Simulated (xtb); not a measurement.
Frequency calculation of C3H10PSi (charge +1) (part 1 of 2)

- system: C3H10PSi, charge +1
- method: GFN2-xTB (xtb 6.7.1 later snapshot)

The geometry was optimised with GFN2-xTB.

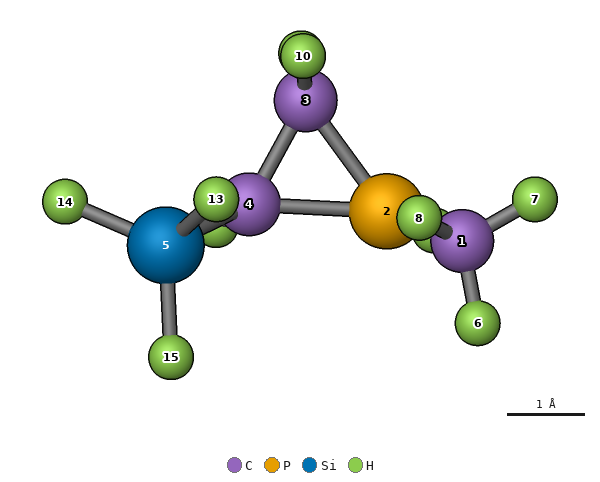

The structure (ball-and-stick view, seen at a tilt; atoms are numbered from 1 in the order of the input).

**Input file (struc.xyz)**
```
15

C      0.657207     1.875140     0.701910
P      0.614675     0.102447     1.057657
C      1.130275    -1.065372    -0.196267
C     -0.376142    -1.071443     0.129066
Si    -1.681973    -0.538889    -1.197804
H     -0.076407     2.398709     1.316080
H      1.651865     2.270080     0.915596
H      0.422205     2.027320    -0.351569
H      0.976544    -0.245976     2.336298
H      1.419363    -0.649527    -1.154149
H      1.721150    -1.926570     0.090485
H     -0.691814    -1.917686     0.732584
H     -1.005279     0.481816    -2.002215
H     -1.966810    -1.755835    -1.941679
H     -2.794860     0.015785    -0.435993
```

**File input.inp**
```
$chrg 1
$spin 0
$hess
   step=0.01
$end
```

Run as:
```bash
xtb struc.xyz --hess --input input.inp --gfn 2 > struc.out 2> xtb.err
```

**The program's output**
```
* xtb version 6.7.1
   ID    Z sym.   atoms
    1    6 C      1, 3, 4
    2   15 P      2
    3   14 Si     5
    4    1 H      6-15

           -------------------------------------------------
          |                Calculation Setup                |
           -------------------------------------------------

          program call               : xtb struc.xyz --hess --input input.inp --gfn 2
          coordinate file            : struc.xyz
          omp threads                :                     1

           -------------------------------------------------
          |                 G F N 2 - x T B                 |
           -------------------------------------------------

      * Hamiltonian:
        H0-scaling (s, p, d)           1.850000    2.230000    2.230000
        zeta-weighting                 0.500000
      * Dispersion:
        s8                             2.700000
        a1                             0.520000
        a2                             5.000000
        s9                             5.000000
      * Repulsion:
        kExp                           1.500000    1.000000
        rExp                           1.000000
      * Coulomb:
        alpha                          2.000000
        third order                    shell-resolved
        anisotropic                    true
        a3                             3.000000
        a5                             4.000000
        cn-shift                       1.200000
        cn-exp                         4.000000
        max-rad                        5.000000

          ...................................................
          :                      SETUP                      :
          :.................................................:
          :  # basis functions                  42          :
          :  # atomic orbitals                  40          :
          :  # shells                           22          :
          :  # electrons                        30          :
          :  max. iterations                   250          :
          :  Hamiltonian                  GFN2-xTB          :
          :  restarted?                      false          :
          :  GBSA solvation                  false          :
          :  PC potential                    false          :
          :  electronic temp.          300.0000000     K    :
          :  accuracy                    1.0000000          :
          :  -> integral cutoff          0.2500000E+02      :
          :  -> integral neglect         0.1000000E-07      :
          :  -> SCF convergence          0.1000000E-05 Eh   :
          :  -> wf. convergence          0.1000000E-03 e    :
          :  Broyden damping             0.4000000          :
          :  net charge                          1          :
          :  unpaired electrons                  0          :
          ...................................................

 iter      E             dE          RMSdq      gap      omega  full diag
   1    -15.4417993 -0.154418E+02  0.550E+00    5.40       0.0  T
   2    -15.4978093 -0.560100E-01  0.267E+00    5.19       1.0  T
   3    -15.4995532 -0.174388E-02  0.224E+00    4.97       1.0  T
   4    -15.5037316 -0.417842E-02  0.146E+00    4.96       1.0  T
   5    -15.5034112  0.320364E-03  0.815E-01    5.03       1.0  T
   6    -15.5043398 -0.928564E-03  0.171E-01    5.07       1.0  T
   7    -15.5043477 -0.786806E-05  0.528E-02    5.08       1.0  T
   8    -15.5043529 -0.527092E-05  0.269E-02    5.08       1.0  T
   9    -15.5043543 -0.139274E-05  0.865E-03    5.08       3.0  T
  10    -15.5043544 -0.886646E-07  0.492E-03    5.08       5.3  T
  11    -15.5043545 -0.874533E-07  0.136E-03    5.08      19.0  T
  12    -15.5043545 -0.262971E-08  0.433E-04    5.08      59.7  T
  13    -15.5043545 -0.287883E-09  0.114E-04    5.08     225.8  T

   *** convergence criteria satisfied after 13 iterations ***

         #    Occupation            Energy/Eh            Energy/eV
      -------------------------------------------------------------
         1        2.0000           -0.8915480             -24.2603
       ...           ...                  ...                  ...
         9        2.0000           -0.6622011             -18.0194
        10        2.0000           -0.6459808             -17.5780
        11        2.0000           -0.6239991             -16.9799
        12        2.0000           -0.5979147             -16.2701
        13        2.0000           -0.5796849             -15.7740
        14        2.0000           -0.5758640             -15.6701
        15        2.0000           -0.5709667             -15.5368 (HOMO)
        16                         -0.3843964             -10.4600 (LUMO)
        17                         -0.3477945              -9.4640
        18                         -0.3413538              -9.2887
        19                         -0.3367940              -9.1646
        20                         -0.3273379              -8.9073
       ...                                ...                  ...
        40                          1.0259140              27.9165
      -------------------------------------------------------------
                  HL-Gap            0.1865702 Eh            5.0768 eV
             Fermi-level           -0.4776816 Eh          -12.9984 eV

 SCC (total)                   0 d,  0 h,  0 min,  0.007 sec
 SCC setup                      ...        0 min,  0.000 sec (  0.981%)
 Dispersion                     ...        0 min,  0.000 sec (  0.710%)
 classical contributions        ...        0 min,  0.000 sec (  0.127%)
 integral evaluation            ...        0 min,  0.001 sec ( 13.009%)
 iterations                     ...        0 min,  0.004 sec ( 57.892%)
 molecular gradient             ...        0 min,  0.002 sec ( 26.331%)
 printout                       ...        0 min,  0.000 sec (  0.788%)

         :::::::::::::::::::::::::::::::::::::::::::::::::::::
         ::                     SUMMARY                     ::
         :::::::::::::::::::::::::::::::::::::::::::::::::::::
         :: total energy             -15.298479219329 Eh    ::
         :: gradient norm              0.000052221471 Eh/a0 ::
         :: HOMO-LUMO gap              5.076833994636 eV    ::
         ::.................................................::
         :: SCC energy               -15.504324385793 Eh    ::
         :: -> isotropic ES            0.099971595601 Eh    ::
         :: -> anisotropic ES         -0.006076783995 Eh    ::
         :: -> anisotropic XC          0.007483507364 Eh    ::
         :: -> dispersion             -0.009228158211 Eh    ::
         :: repulsion energy           0.205845166464 Eh    ::
         :: add. restraining           0.000000000000 Eh    ::
         :: total charge               1.000000000000 e     ::
         :::::::::::::::::::::::::::::::::::::::::::::::::::::

           -------------------------------------------------
          |                Numerical Hessian                |
           -------------------------------------------------
step length          :   0.01000
SCC accuracy         :   0.30000
Hessian scale factor :   1.00000
frozen atoms in %    :   0.00000    0
RMS gradient         :   0.00005
estimated CPU  time      0.01 min

writing file <hessian>, containing the non-mass-weighted Hessian matrix in atomic units (Eₕ/Bohr²).

 projected vibrational frequencies (cm⁻¹)
eigval :       -0.00    -0.00     0.00     0.00     0.00     0.00
eigval :       78.87   106.38   131.29   157.17   233.20   248.31
eigval :      471.35   507.19   537.48   626.26   650.58   724.10
eigval :      729.01   754.32   775.75   803.83   812.14   828.24
eigval :      896.30   914.78   927.59  1017.11  1032.32  1117.45
eigval :     1181.42  1306.52  1373.65  1383.24  1387.28  2263.24
eigval :     2325.99  2362.24  2419.29  2984.43  2991.38  3000.18
eigval :     3002.17  3037.15  3053.68
           -------------------------------------------------
          |                Property Printout                |
           -------------------------------------------------

    * Orbital Energies and Occupations

         #    Occupation            Energy/Eh            Energy/eV
      -------------------------------------------------------------
         1        2.0000           -0.8915485             -24.2603
       ...           ...                  ...                  ...
         3        2.0000           -0.7899519             -21.4957
         4        2.0000           -0.7581792             -20.6311
         5        2.0000           -0.7297708             -19.8581
         6        2.0000           -0.6990532             -19.0222
         7        2.0000           -0.6719476             -18.2846
         8        2.0000           -0.6677395             -18.1701
         9        2.0000           -0.6622009             -18.0194
        10        2.0000           -0.6459805             -17.5780
        11        2.0000           -0.6239988             -16.9799
        12        2.0000           -0.5979147             -16.2701
        13        2.0000           -0.5796852             -15.7740
        14        2.0000           -0.5758644             -15.6701
        15        2.0000           -0.5709669             -15.5368 (HOMO)
        16                         -0.3843965             -10.4600 (LUMO)
        17                         -0.3477951              -9.4640
        18                         -0.3413545              -9.2887
        19                         -0.3367947              -9.1647
        20                         -0.3273382              -8.9073
        21                         -0.2824254              -7.6852
        22                         -0.2757109              -7.5025
        23                         -0.2439596              -6.6385
        24                         -0.2267344              -6.1698
        25                         -0.1485334              -4.0418
        26                         -0.0986987              -2.6857
       ...                                ...                  ...
        40                          1.0259141              27.9165
      -------------------------------------------------------------
                  HL-Gap            0.1865704 Eh            5.0768 eV
             Fermi-level           -0.4776817 Eh          -12.9984 eV

     #   Z          covCN         q      C6AA      α(0)
     1   6          3.700    -0.136    23.300     6.903
     2  15          3.819     0.224   150.651    22.048
     3   6          3.753    -0.087    22.212     6.721
     4   6          3.694    -0.145    23.483     6.933
     5  14          3.680     0.472    97.973    18.964
     6   1          0.926     0.130     1.538     1.940
     7   1          0.926     0.132     1.521     1.929
     8   1          0.927     0.129     1.543     1.942
     9   1          0.978     0.131     1.522     1.928
    10   1          0.926     0.097     1.810     2.104
    11   1          0.926     0.105     1.740     2.063
    12   1          0.926     0.081     1.964     2.192
    13   1          0.918    -0.060     4.334     3.256
    14   1          0.921    -0.030     3.630     2.980
    15   1          0.920    -0.045     3.973     3.117

 Mol. C6AA /au·bohr⁶  :       2623.644775
 Mol. C8AA /au·bohr⁸  :      91468.828532
 Mol. α(0) /au        :         85.018572

Wiberg/Mayer (AO) data.
largest (>0.10) Wiberg bond orders for each atom

 ---------------------------------------------------------------------------
     #   Z sym  total        # sym  WBO       # sym  WBO       # sym  WBO
```

The xtb run behind this (15 atoms in its input) needed 0.44 s on one thread of Arm Neoverse V2. The host was shared with other jobs, which can slow a run.
